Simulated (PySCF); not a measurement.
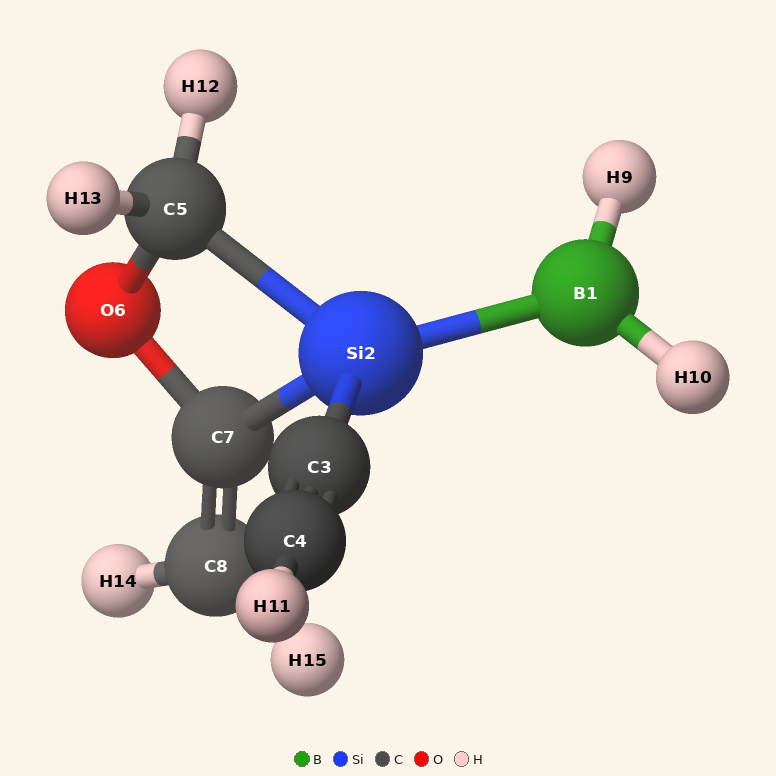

The geometry was computed by an optimisation with GFN2-xTB. No frequency run is at hand to confirm it as a minimum. Method: B3LYP/pcJ-1 indirect spin-spin coupling, non-relativistic, gas phase (PySCF 2.14.0). Isotopes: 11B, 13C, 1H, 17O, 29Si.

Give the spin–spin coupling constants of these pairs, with the number of bonds between them: B1/H10, B1/Si2, Si2/C5, B1/C7, Si2/H9, Si2/O6, Si2/C8, B1/C4, B1/C8.

```tsv
pair	bonds apart	J (Hz)
B1, H10	1	130.7
B1, Si2	1	−101.0
Si2, C5	1	−45.6
B1, C7	2	1.6
Si2, H9	2	−16.4
Si2, O6	2	2.4
Si2, C8	2	−7.8
B1, C4	3	2.1
B1, C8	3	0.6
```

The geometry is semi-empirical. Around B, Si such bond lengths and angles can be off by a tenth of an ångström or more and by several degrees, and values that hang on the shape move with them.

Time and hardware: the B3LYP/pcJ-1 indirect spin-spin coupling run behind this (15 atoms in its input) took 3 min (wall time) on one thread of Arm Neoverse N1, with a peak memory of 1.2 GiB. The host was shared with other jobs, which can slow a run.
